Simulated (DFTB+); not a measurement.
**DFTB2 run of C4H6 (Bicyclo[1.1.0]butane)**

What is the energy difference between two shapes of C4H6 (Bicyclo[1.1.0]butane) at DFTB2? 

Program for the calculation: DFTB+ 25.1.

7 further runs of the same task are left out: 7 set aside as unsound or not needed.

### Step 1. The structure to begin with

C4H6: 10 atoms, total charge 0, spin state singlet. SMILES: `C1C2CC12`. The shape was relaxed beforehand at DFTB2.

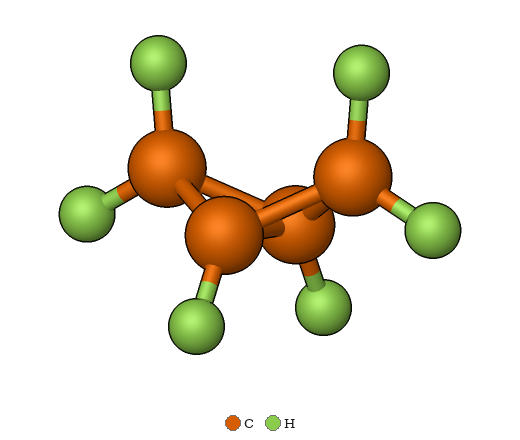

The structure, seen from a chosen angle (carbon orange, hydrogen green).

### Step 2. The harmonic vibrations at DFTB2

Input file geo.gen:

```
10 C
C H
   1  1     -0.500261      0.924583     -0.500336
   2  1     -0.516117     -0.552566     -0.320604
   3  1      0.231215     -0.609128      0.965014
   4  1      0.772159      0.252562     -0.121003
   5  2     -0.588366      1.318942     -1.523302
   6  2     -1.010398      1.554104      0.253286
   7  2     -0.621074     -1.331607     -1.083622
   8  2     -0.210882     -0.122410      1.855034
   9  2      0.773224     -1.535809      1.204240
  10  2      1.671129      0.100910     -0.728437
```

Input file dftb_in.hsd:

```
Geometry = GenFormat {
  <<< "geo.gen"
}

Driver = SecondDerivatives {
  Delta = 0.001
}

Hamiltonian = DFTB {
  SCC = Yes
  SlaterKosterFiles = Type2FileNames {
    Prefix = "slakos/"
    Separator = ""
    Suffix = ".spl"
    LowerCaseTypeName = Yes
  }
  MaxAngularMomentum {
    C = "p"
    H = "s"
  }
  Charge = 0
  SCCTolerance = 1e-09
  Filling = Fermi {
    Temperature [K] = 300
  }
}

Options {
  WriteResultsTag = Yes
}

ParserOptions {
  ParserVersion = 14
}
```

Command:

```
$ dftb+ > output.log && modes > modes.log
```

Standard output:

```text
|  DFTB+ development version (commit: a23bfb2)

Reading input file 'dftb_in.hsd'
Parser version: 14

--------------------------------------------------------------------------------
Reading SK-files:
./slakos/cc.spl
./slakos/ch.spl
./slakos/hh.spl
Done.

Processed input in HSD format written to 'dftb_pin.hsd'

Starting initialization...
--------------------------------------------------------------------------------
OpenMP threads:              1
Chosen random seed:          303109335
Current stacksize:           unlimited
Mode:                        2nd derivatives calculation
Mode:                        Calculated for atoms:
           1           2           3           4           5           6           7           8           9          10
Self consistent charges:     Yes
SCC-tolerance:                 0.100000E-08
Max. scc iterations:                    100
Shell resolved Hubbard:      No
Spin polarisation:           No
Nr. of up electrons:            11.000000
Nr. of down electrons:          11.000000
Periodic boundaries:         No
Electronic solver:           Relatively robust
Mixer:                       Broyden mixer
Mixing parameter:                  0.200000
Nr. of chrg. vec. in memory:            100
Max. SCC-cycles:                        100
Electronic temperature:              0.950045E-03 H      0.258520E-01 eV
Initial charges:             Set automatically (system chrg:   0.000E+00)
Included shells:             C:  s, p
                             H:  s
Extra options:
                             Mulliken analysis
Force type                   original

--------------------------------------------------------------------------------

***  Geometry step: 0

[... 10 lines left out ...]
Force related energy:               -9.0125339927 H         -245.2435 eV
[... 62 lines left out ...]
Total Mermin free energy:           -9.0125338867 H         -245.2435 eV
[... 61 lines left out ...]
Total Energy:                       -9.0125338556 H         -245.2435 eV
[... 56 lines left out ...]
 iSCC Total electronic   Diff electronic      SCC error
[... 57 lines left out ...]
Force related energy:               -9.0125339160 H         -245.2435 eV
[... 62 lines left out ...]
Total Mermin free energy:           -9.0125338222 H         -245.2435 eV
[... 61 lines left out ...]
Total Energy:                       -9.0125339847 H         -245.2435 eV
[... 56 lines left out ...]
 iSCC Total electronic   Diff electronic      SCC error
[... 57 lines left out ...]
Force related energy:               -9.0125341575 H         -245.2435 eV
[... 62 lines left out ...]
Total Mermin free energy:           -9.0125341188 H         -245.2435 eV
[... 61 lines left out ...]
Total Energy:                       -9.0125341081 H         -245.2435 eV
[... 56 lines left out ...]
 iSCC Total electronic   Diff electronic      SCC error
[... 57 lines left out ...]
Force related energy:               -9.0125341552 H         -245.2435 eV
[... 62 lines left out ...]
Total Mermin free energy:           -9.0125341549 H         -245.2435 eV
[... 38 lines left out ...]
 iSCC Total electronic   Diff electronic      SCC error
[... 15 lines left out ...]
 iSCC Total electronic   Diff electronic      SCC error
[... 6 lines left out ...]
Total Energy:                       -9.0125341660 H         -245.2435 eV
[... 8 lines left out ...]
 iSCC Total electronic   Diff electronic      SCC error
[... 15 lines left out ...]
 iSCC Total electronic   Diff electronic      SCC error
[... 15 lines left out ...]
 iSCC Total electronic   Diff electronic      SCC error
[... 15 lines left out ...]
 iSCC Total electronic   Diff electronic      SCC error
[... 6 lines left out ...]
Total Energy:                       -9.0125341835 H         -245.2435 eV
Extrapolated to 0K:                 -9.0125341835 H         -245.2435 eV
Total Mermin free energy:           -9.0125341835 H         -245.2435 eV
Force related energy:               -9.0125341835 H         -245.2435 eV

--------------------------------------------------------------------------------

***  Geometry step: 58

 iSCC Total electronic   Diff electronic      SCC error
    1   -0.91909573E+01    0.00000000E+00    0.90052592E-04
    2   -0.91909573E+01    0.64726360E-04    0.64462949E-04
    3   -0.91909573E+01   -0.35027625E-09    0.15938595E-04
[... 4 lines of this table left out ...]
    8   -0.91909573E+01   -0.53290705E-14    0.44332593E-09

Total Energy:                       -9.0125341425 H         -245.2435 eV
Extrapolated to 0K:                 -9.0125341425 H         -245.2435 eV
Total Mermin free energy:           -9.0125341425 H         -245.2435 eV
Force related energy:               -9.0125341425 H         -245.2435 eV

--------------------------------------------------------------------------------

***  Geometry step: 59

 iSCC Total electronic   Diff electronic      SCC error
    1   -0.91910609E+01    0.00000000E+00    0.14178805E-03
    2   -0.91910609E+01   -0.10361676E-03    0.98650041E-04
    3   -0.91910609E+01   -0.96762598E-09    0.25605624E-04
[... 5 lines of this table left out ...]
    9   -0.91910609E+01    0.35527137E-14    0.16919954E-09

Total Energy:                       -9.0125341393 H         -245.2435 eV
Extrapolated to 0K:                 -9.0125341393 H         -245.2435 eV
Total Mermin free energy:           -9.0125341393 H         -245.2435 eV
Force related energy:               -9.0125341393 H         -245.2435 eV

Second derivatives completed
Hessian matrix written to hessian.out
Born charges matrix written to born.out

--------------------------------------------------------------------------------
--------------------------------------------------------------------------------
SCC                                    +       0.34 ( 90.2%)       0.37 ( 91.0%)
Post-SCC processing                    +       0.03 (  7.0%)       0.03 (  7.3%)
--------------------------------------------------------------------------------
Missing                                +       0.01 (  2.8%)       0.01 (  1.7%)
Total                                  =       0.37 (100.0%)       0.41 (100.0%)
--------------------------------------------------------------------------------
```

It wrote modes.log:

```text
|  DFTB+ (MODES 0.03)

Interpreting input file 'modes_in.hsd'
--------------------------------------------------------------------------------
--------------------------------------------------------------------------------

Starting main program

 Vibrational modes
      freq.
Mode  cm-1
    1   -0.00
    2   -0.00
    3   -0.00
    4    0.00
    5    0.00
    6    0.00
    7  391.44
    8  613.49
    9  776.74
   10  893.16
   11  934.34
   12  937.68
   13  955.73
   14  999.70
   15 1079.61
   16 1120.88
   17 1127.40
   18 1150.80
   19 1268.45
   20 1287.86
   21 1360.09
   22 1395.00
   23 1557.24
   24 1592.22
   25 2885.50
   26 2890.32
   27 3029.77
   28 3031.12
   29 3070.45
   30 3085.30
```

Run time: 0.46 s. Hardware: 1 thread of Intel Xeon Platinum 8375C at 2.90GHz (Ice Lake), shared host.

### Step 3. The distorted shape: energy and forces at DFTB2

Input file mol.xyz:

```xyz
10

C     -0.435736     0.621911     0.304974
C     -0.415456    -0.857899     0.471444
C      0.298944    -0.918659     1.776774
C      0.826914    -0.081579     0.663884
H     -0.581140     1.306650    -1.520300
H     -0.934436     1.233231     1.058364
H     -0.636166    -1.639649    -0.236666
H     -0.142086    -0.428249     2.645684
H      0.836594    -1.835099     2.001684
H      1.764184    -0.139629     0.135264
```

Input file dftb_in.hsd:

```
Geometry = xyzFormat {
  <<< "mol.xyz"
}

Hamiltonian = DFTB {
  SCC = Yes
  SlaterKosterFiles = Type2FileNames {
    Prefix = "slakos/"
    Separator = ""
    Suffix = ".spl"
    LowerCaseTypeName = Yes
  }
  MaxAngularMomentum {
    C = "p"
    H = "s"
  }
  SCCTolerance = 1e-08
  MaxSCCIterations = 300
  Filling = Fermi {
    Temperature [Kelvin] = 300
  }
  SpinPolarisation = Colinear {
    UnpairedElectrons = 0
  }
  SpinConstants {
    ShellResolvedSpin = No
    C = -0.023
    H = -0.072
  }
}

Analysis {
  PrintForces = Yes
}

Options {
  WriteResultsTag = Yes
}

ParserOptions {
  ParserVersion = 14
}
```

Command:

```
$ dftb+ > run.log
```

Standard output:

```text
|  DFTB+ development version (commit: a23bfb2)

Reading input file 'dftb_in.hsd'
Parser version: 14

--------------------------------------------------------------------------------
Reading SK-files:
./slakos/cc.spl
./slakos/ch.spl
./slakos/hh.spl
Done.

Processed input in HSD format written to 'dftb_pin.hsd'

Starting initialization...
--------------------------------------------------------------------------------
OpenMP threads:              1
Chosen random seed:          303108175
Current stacksize:           unlimited
Mode:                        Static calculation
Self consistent charges:     Yes
SCC-tolerance:                 0.100000E-07
Max. scc iterations:                    300
Shell resolved Hubbard:      No
Spin polarisation:           Yes
Nr. of up electrons:            11.000000
Nr. of down electrons:          11.000000
Periodic boundaries:         No
Electronic solver:           Relatively robust
Mixer:                       Broyden mixer
Mixing parameter:                  0.200000
Nr. of chrg. vec. in memory:            300
Max. SCC-cycles:                        300
Electronic temperature:              0.950045E-03 H      0.258520E-01 eV
[... 1 set-up line as earlier in the session ...]
Included shells:             C:  s, p
                             H:  s
Spin coupling constants:     C   1(s)-1(s):  -0.230000E-01
                             C   1(s)-2(p):  -0.230000E-01
                             C   2(p)-1(s):  -0.230000E-01
                             C   2(p)-2(p):  -0.230000E-01
                             H   1(s)-1(s):  -0.720000E-01
Extra options:
                             Mulliken analysis
                             Force calculation
Force type                   original

--------------------------------------------------------------------------------

***  Geometry step: 0

 iSCC Total electronic   Diff electronic      SCC error
    1   -0.90765740E+01    0.00000000E+00    0.45662658E+00
    2   -0.90595367E+01   -0.90765740E+01    0.21918084E+00
    3   -0.90814057E+01    0.17037304E-01    0.61280735E-01
    4   -0.90830673E+01   -0.21869023E-01    0.16082835E-01
    5   -0.90832573E+01   -0.16615963E-02    0.32342657E-02
    6   -0.90832595E+01   -0.18993866E-03    0.15053995E-02
    7   -0.90832613E+01   -0.22443307E-05    0.12617558E-03
    8   -0.90832613E+01   -0.17399909E-05    0.30660637E-04
    9   -0.90832613E+01   -0.10878166E-07    0.19602466E-04
   10   -0.90832613E+01   -0.39843151E-09    0.20389187E-05
   11   -0.90832613E+01   -0.18131274E-10    0.23886663E-06
   12   -0.90832613E+01   -0.29629632E-11    0.12472982E-06
   13   -0.90832613E+01   -0.24868996E-13    0.15431553E-08

Total Energy:                       -8.8840648403 H         -241.7477 eV
Extrapolated to 0K:                 -8.8840648403 H         -241.7477 eV
Total Mermin free energy:           -8.8840648403 H         -241.7477 eV
Force related energy:               -8.8840648403 H         -241.7477 eV

--------------------------------------------------------------------------------
--------------------------------------------------------------------------------
SCC                                    +       0.01 ( 84.8%)       0.01 (100.0%)
--------------------------------------------------------------------------------
Missing                                +       0.00 ( 15.2%)       0.00 (  0.0%)
Total                                  =       0.01 (100.0%)       0.01 (100.0%)
--------------------------------------------------------------------------------
```

detailed.out:

```text
Fermi distribution function

Calculation with static geometry

********************************************************************************
 iSCC Total electronic   Diff electronic      SCC error
   13   -0.90832613E+01   -0.24868996E-13    0.15431553E-08
********************************************************************************

 Total charge:    -0.00000000

 Atomic gross charges (e)
 Atom           Charge
    1      -0.05437507
    2      -0.09420274
    3      -0.08790118
    4      -0.09422361
    5      -0.08916701
    6       0.09686457
    7       0.09847326
    8       0.05941805
    9       0.06663793
   10       0.09847580

Nr. of electrons (up):     11.00000000
Atom populations (up)
 Atom       Population
    1       2.02718754
    2       2.04710137
    3       2.04395059
    4       2.04711181
    5       0.54458350
    6       0.45156772
    7       0.45076337
    8       0.47029098
    9       0.46668103
   10       0.45076210

l-shell populations (up)
 Atom Sh.   l       Population
    1   1   0       0.65290840
    1   2   1       1.37427913
    2   1   0       0.60292487
    2   2   1       1.44417650
    3   1   0       0.60992483
    3   2   1       1.43402576
    4   1   0       0.60291840
    4   2   1       1.44419340
    5   1   0       0.54458350
    6   1   0       0.45156772
    7   1   0       0.45076337
    8   1   0       0.47029098
    9   1   0       0.46668103
   10   1   0       0.45076210

Orbital populations (up)
 Atom Sh.   l   m       Population  Label
    1   1   0   0       0.65290840  s
    1   2   1  -1       0.44990597  p_y
    1   2   1   0       0.42413782  p_z
    1   2   1   1       0.50023534  p_x
    2   1   0   0       0.60292487  s
    2   2   1  -1       0.43551385  p_y
    2   2   1   0       0.47934094  p_z
    2   2   1   1       0.52932171  p_x
    3   1   0   0       0.60992483  s
    3   2   1  -1       0.48711842  p_y
    3   2   1   0       0.42174761  p_z
    3   2   1   1       0.52515973  p_x
    4   1   0   0       0.60291840  s
    4   2   1  -1       0.52630343  p_y
    4   2   1   0       0.50690927  p_z
    4   2   1   1       0.41098071  p_x
    5   1   0   0       0.54458350  s
    6   1   0   0       0.45156772  s
    7   1   0   0       0.45076337  s
    8   1   0   0       0.47029098  s
    9   1   0   0       0.46668103  s
   10   1   0   0       0.45076210  s

Nr. of electrons (down):     11.00000000
Atom populations (down)
 Atom       Population
    1       2.02718754
    2       2.04710137
    3       2.04395059
    4       2.04711181
    5       0.54458350
    6       0.45156772
    7       0.45076337
    8       0.47029098
    9       0.46668103
   10       0.45076210

l-shell populations (down)
 Atom Sh.   l       Population
    1   1   0       0.65290840
    1   2   1       1.37427913
    2   1   0       0.60292487
    2   2   1       1.44417650
    3   1   0       0.60992483
    3   2   1       1.43402576
    4   1   0       0.60291840
    4   2   1       1.44419340
    5   1   0       0.54458350
    6   1   0       0.45156772
    7   1   0       0.45076337
    8   1   0       0.47029098
    9   1   0       0.46668103
   10   1   0       0.45076210

Orbital populations (down)
 Atom Sh.   l   m       Population  Label
    1   1   0   0       0.65290840  s
    1   2   1  -1       0.44990597  p_y
    1   2   1   0       0.42413782  p_z
    1   2   1   1       0.50023534  p_x
    2   1   0   0       0.60292487  s
    2   2   1  -1       0.43551385  p_y
    2   2   1   0       0.47934094  p_z
    2   2   1   1       0.52932171  p_x
    3   1   0   0       0.60992483  s
    3   2   1  -1       0.48711842  p_y
    3   2   1   0       0.42174761  p_z
    3   2   1   1       0.52515973  p_x
    4   1   0   0       0.60291840  s
    4   2   1  -1       0.52630343  p_y
    4   2   1   0       0.50690927  p_z
    4   2   1   1       0.41098071  p_x
    5   1   0   0       0.54458350  s
    6   1   0   0       0.45156772  s
    7   1   0   0       0.45076337  s
    8   1   0   0       0.47029098  s
    9   1   0   0       0.46668103  s
   10   1   0   0       0.45076210  s

Spin  up
Fermi level:                        -0.1713992546 H           -4.6640 eV
Band energy:                        -4.4020510898 H         -119.7859 eV
TS:                                  0.0000000000 H            0.0000 eV
Band free energy (E-TS):            -4.4020510898 H         -119.7859 eV
Extrapolated E(0K):                 -4.4020510898 H         -119.7859 eV
Input / Output electrons (up):     11.0000000000     11.0000000000

Spin  down
Fermi level:                        -0.1713992546 H           -4.6640 eV
Band energy:                        -4.4020510898 H         -119.7859 eV
TS:                                  0.0000000000 H            0.0000 eV
Band free energy (E-TS):            -4.4020510898 H         -119.7859 eV
Extrapolated E(0K):                 -4.4020510898 H         -119.7859 eV
Input / Output electrons (down):     11.0000000000     11.0000000000

Energy H0:                          -9.0883342156 H         -247.3062 eV
Energy SCC:                          0.0050729507 H            0.1380 eV
Energy SPIN:                         0.0000000000 H            0.0000 eV
Total Electronic energy:            -9.0832612649 H         -247.1681 eV
Repulsive energy:                    0.1991964246 H            5.4204 eV
Total energy:                       -8.8840648403 H         -241.7477 eV
Extrapolated to 0:                  -8.8840648403 H         -241.7477 eV
Total Mermin free energy:           -8.8840648403 H         -241.7477 eV
Force related energy:               -8.8840648403 H         -241.7477 eV

Non-constrained calculation

SCC converged

Total Forces
    1      0.010096251441     -0.003758748418     -0.050046989828
    2     -0.027590181183     -0.001757697679     -0.004718278628
    3     -0.004050045632      0.009234610564     -0.011121354551
[... 6 lines of this table left out ...]
   10      0.010615629358     -0.002069708855     -0.006222017248

Maximal derivative component:        0.702400E-01 au

Dipole moment:    0.14802830   -0.34876862    0.45155877 au
Dipole moment:    0.37625044   -0.88648147    1.14774799 Debye
```

It took 0.06 s on 1 thread of Intel Xeon Platinum 8375C at 2.90GHz (Ice Lake), shared host.

### Step 4. Results

Level: DFTB2.

| quantity | value |
| --- | --- |
| first shape: total energy | -9.01253 Eh |
| first shape: lowest harmonic wavenumber | 391 cm⁻¹ |
| first shape: highest harmonic wavenumber | 3085 cm⁻¹ |
| first shape: zero-point energy | 223.9 kJ/mol |
| distorted shape: total energy | -8.88406 Eh |
| distorted shape: dipole moment | 1.50 D |
| distorted shape: HOMO energy | -6.15 eV |
| distorted shape: LUMO energy | -3.18 eV |
| distorted shape: HOMO–LUMO gap | 2.97 eV |
| distorted shape: largest force on an atom | 3.871 eV/Å |
| energy change with the atoms displaced | 3.496 eV |

In words: With the atoms displaced the energy rises by 3.50 eV (81 kcal/mol). All 24 modes (first shape) are real, so the shape is a minimum at this level. The dipole (distorted shape) comes from point charges on the atoms alone, without atomic dipoles, so it is partial. Mulliken charges (distorted shape) run from -0.09 on C4 to +0.10 on H10.
